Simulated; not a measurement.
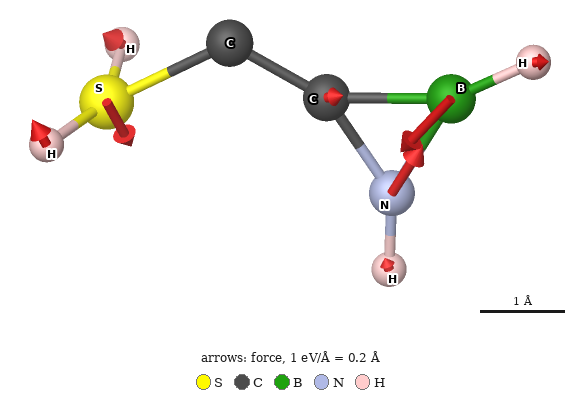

Starting geometry of C₂H₄BNS with the computed forces as red arrows. The picture is a ball-and-stick view, seen at a tilt.

The run was meant to prepare an end point of a later path (hydrogen shift) calculation, from a guessed geometry; whether the relaxed structure still is that end point isn't judged here.

Computed with RKS B3LYP/def2-SVP. (no spin polarisation; force threshold 0.02 eV/Å; at most 50 steps)

> Is this structure relaxed? If not, where do the atoms go?

It isn't relaxed: the largest force vector, on the B atom, is 5.26 eV/Å. The final displacements have little in common with the starting forces (cosine between the two patterns 0.29). The largest move after the best rigid fit is that of an H atom, 1.90 Å. By element the largest moves are H 1.90 Å, S 0.89 Å, C 0.66 Å, B 0.29 Å, N 0.29 Å. Among the contacts that change: C–H 2.532 → 1.093 Å, H–S 1.380 → 2.501 Å, B–N 1.559 → 1.375 Å, H–S 1.477 → 1.359 Å. New bonds form: C–H (2.53 → 1.09 Å). Bonds break: H–S (1.38 → 2.50 Å). Bond angles that change, for instance: C–C–B 145.1° → 167.0°, C–C–N 151.7° → 137.1°, C–N–H 145.1° → 135.3°. Over 45 accepted moves (47 points after the start) the energy falls by 652.9 kJ/mol. The largest force component goes from 4.6 to 0.015 eV/Å. The line search rejected the trial steps at points 15, 43 of the run, counted from 0.

The B3LYP/def2-SVP relaxation behind this (9 atoms in its input) took 3.3 min (wall time) on 2 threads of AMD EPYC 7R43 (Zen 3), with a peak memory of 0.21 GiB. The command was `dft run input.yaml --threads 2 --pin off --max-ram 3072MiB --backend cpu --events-out ev --progress --plain --runs-dir out`. The host was shared with other jobs. The program was a development build.
